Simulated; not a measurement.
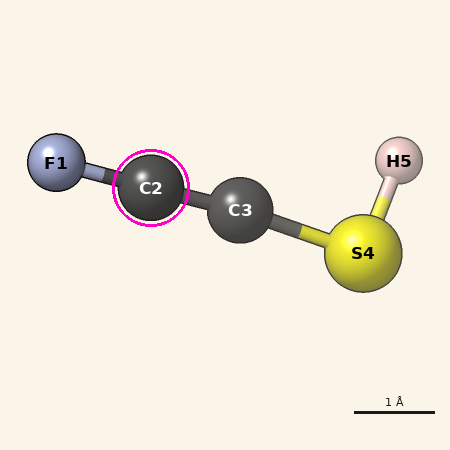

(Drawn from a calculation with the program.)

Orthographic view. Distant atoms are faded towards the background colour. State: charge +1, doublet. Geometry: the geometry of the neutral molecule.

Which atoms are bonded to the circled atom?

Answer. The circled atom is C2; it is bonded to F1, C3.

Which two atoms are farthest apart in space?

Answer. F1 and H5, 4.57 Å.

Which atom is farthest from the viewer?

Answer. H5, 0.9 Å behind the mean position.

What is the shortest path along bonds from the circled atom to H5?

Answer. C2–C3–S4–H5, 3 bonds; through space the two are 3.36 Å apart.

Cost: the PBE-D4/def2-TZVPP run behind this (5 atoms in its input) took 2.5 s of wall time on 2 threads of Arm Neoverse V2. The host was shared with other jobs. The program was a development build.
